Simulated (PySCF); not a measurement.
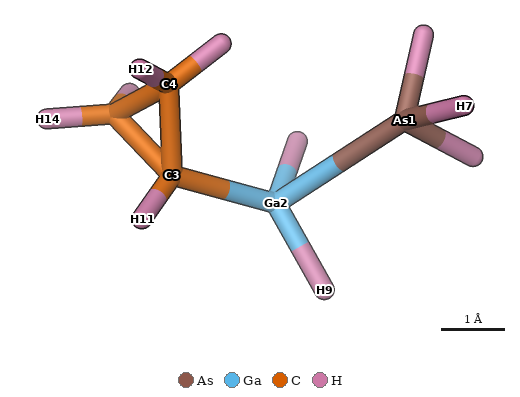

**Figure 1.** The structure (stick view, seen at a tilt; atoms are numbered from 1 in the order of the input). Sticks mark near contacts.

Run report: C3H10AsGa, excited-state calculation

- system: C3H10AsGa
- method: TDDFT PBE0/def2-SVPD, vertical, gas phase, core orbitals frozen in the response (PySCF 2.14.0)

The geometry comes from this level: GFN2-xTB.

**Output**
```
coarse grid: 55008 points
cycle   1  E = -4279.6678241852  dE = -9.375e-01  |g| = 5.715e-01  |ddm| = 5.334e+00
cycle   2  E = -4279.6359819376  dE =  3.184e-02  |g| = 7.203e-01  |ddm| = 1.634e+00
cycle   3  E = -4279.7207465982  dE = -8.476e-02  |g| = 5.345e-02  |ddm| = 9.978e-01
cycle   4  E = -4279.7213616660  dE = -6.151e-04  |g| = 2.051e-02  |ddm| = 1.195e-01
cycle   5  E = -4279.7214502884  dE = -8.862e-05  |g| = 6.294e-03  |ddm| = 3.911e-02
cycle   6  E = -4279.7214594340  dE = -9.146e-06  |g| = 1.470e-03  |ddm| = 1.137e-02
final grid: 113712 points
cycle   7  E = -4279.7214582256  dE =  9.656e-08  |g| = 1.758e-03  |ddm| = 9.565e-03
cycle   8  E = -4279.7214577790  dE =  4.466e-07  |g| = 2.315e-03  |ddm| = 5.941e-03
cycle   9  E = -4279.7214589111  dE = -1.132e-06  |g| = 1.719e-04  |ddm| = 3.307e-03
cycle  10  E = -4279.7214589166  dE = -5.484e-09  |g| = 1.555e-05  |ddm| = 2.588e-04
cycle  11  E = -4279.7214589167  dE = -6.639e-11  |g| = 6.759e-06  |ddm| = 3.562e-05
```

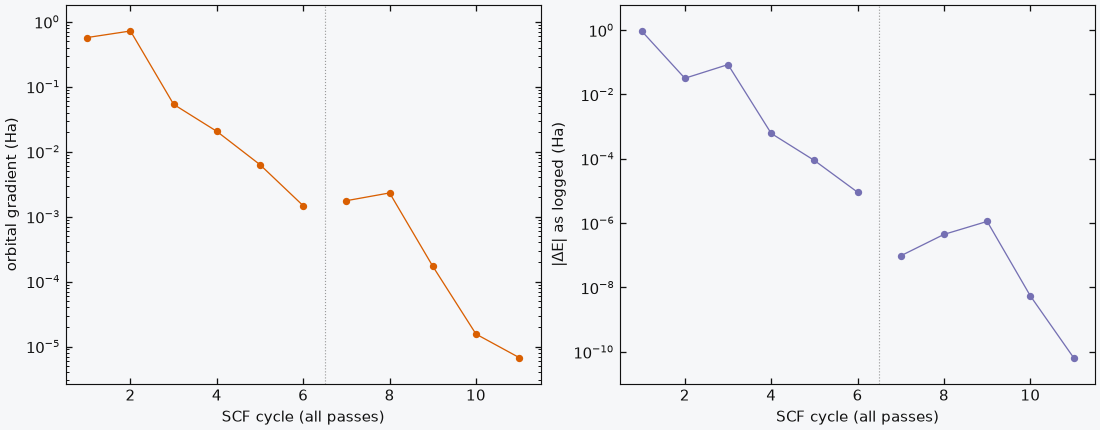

**Figure 2.** Convergence of the self-consistent field: orbital gradient and size of the energy change against the SCF cycle. The dotted line marks the change from a coarse to the final integration grid. The first 6 cycles use a coarse grid, the final grid takes over at cycle 7, and the field converges after 11 cycles in all.

```
converged SCF energy = -4279.7214589167

Static polarisability (au): isotropic 101.413, principal 86.030 99.717 118.492

Singlet excitations
state   eV       nm        f      main configurations
  1   5.0743    244.3   0.00378   H->L 0.98
  2   5.6590    219.1   0.01755   H-1->L 0.92
  3   6.1287    202.3   0.06909   H-2->L 0.90
  4   6.2326    198.9   0.00448   H->L+1 0.94
  5   6.3984    193.8   0.01758   H->L+2 0.93
  6   6.7447    183.8   0.00144   H-3->L 0.88, H-4->L 0.10

Triplet excitations (Tamm-Dancoff, eV): 4.8440 5.1933
```

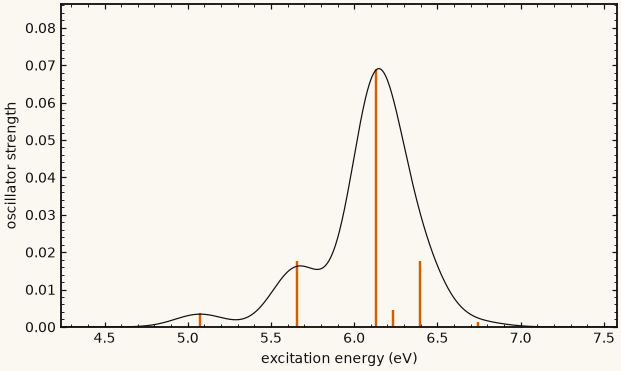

**Figure 3.** Computed excitations as sticks (degenerate states added up, dark ones marked on the axis), with a Gaussian envelope of 0.35 eV full width at half maximum, scaled to the tallest. Of the 6 states the lowest lies at 5.07 eV (f = 0.004); the strongest line is at 6.13 eV, or 202 nm (f = 0.069).

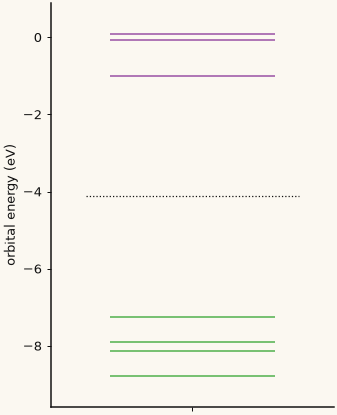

**Figure 4.** Orbital energies near the frontier; the dotted line parts filled from empty levels, and levels within 0.02 eV of each other stand side by side. Highest filled −7.24 eV, lowest empty −1.00 eV, 6.24 eV apart.

This output came from the following input.

**Input**
```
{"job": {"kind": "uv", "xc": "PBE0", "basis": "def2-SVPD", "nstates": 6, "ntriplets": 2}, "charge": 0, "multiplicity": 1}
As     2.365589    -0.431789     0.594911
Ga     0.514744     0.768216    -1.127998
C     -1.145935    -0.327488    -0.883681
C     -1.426185    -0.679610     0.560617
C     -2.250726     0.359649    -0.112883
H      3.511350     0.403856     0.147218
H      3.305515    -1.509506     1.048903
H      2.428497     0.199007     1.947101
H      1.500414     0.728945    -2.357465
H      0.651206     2.024570    -0.174761
H     -1.489063    -1.070016    -1.603769
H     -1.883369    -1.633037     0.787364
H     -0.715551    -0.343168     1.316457
H     -3.279591     0.126076    -0.350869
H     -2.091308     1.392285     0.186943
```

The first line tells a small driver script what to run in PySCF; the rest is the geometry in Å.

Launched with:
```bash
OMP_NUM_THREADS=1 python <driver script> task.json out
```

**Summary**

- outcome: converged
- total energy: −4279.721459 hartree
- HOMO: −7.24 eV
- LUMO: −1.00 eV
- dipole moment: 2.23 D
- mean polarisability: 101.41 a.u.
- lowest singlet excitation: 5.07 eV
- hardware: 1 CPU thread, shared host
- wall time: 35 s
- peak memory: 0.87 GiB

Spin–orbit coupling is left out, which matters for the heavy atoms.

Hardware used: one thread of Arm Neoverse V2. The machine was shared with other jobs.
